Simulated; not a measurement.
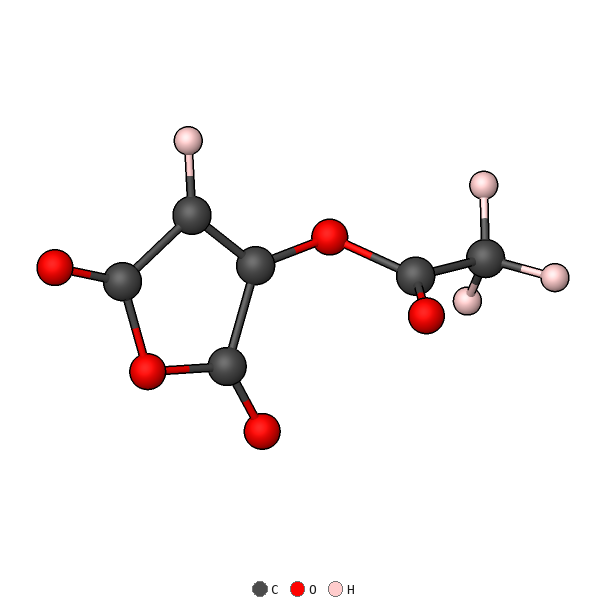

(Drawn from a calculation with the program.)

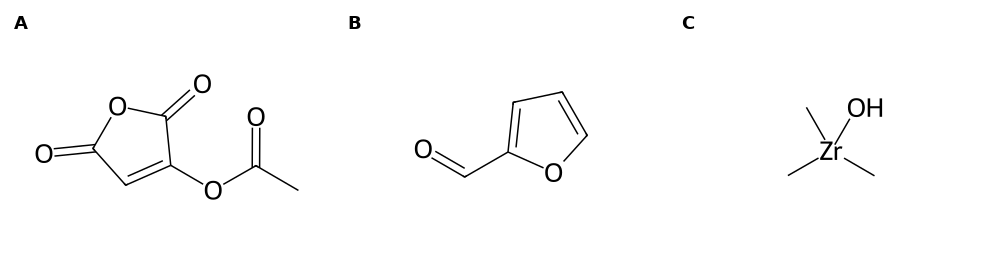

**Which structural formula matches the 3D model?**

A, `CC(=O)OC1=CC(=O)OC1=O`.

Run times: 3 timed runs behind this took 4.5 to 47 s of wall time each, on 2 to 4 threads of AMD EPYC 7R13 or Arm Neoverse V1 (where recorded), plus one NVIDIA H100 GPU for 2 of the runs. Some shared hosts and GPUs; development build.
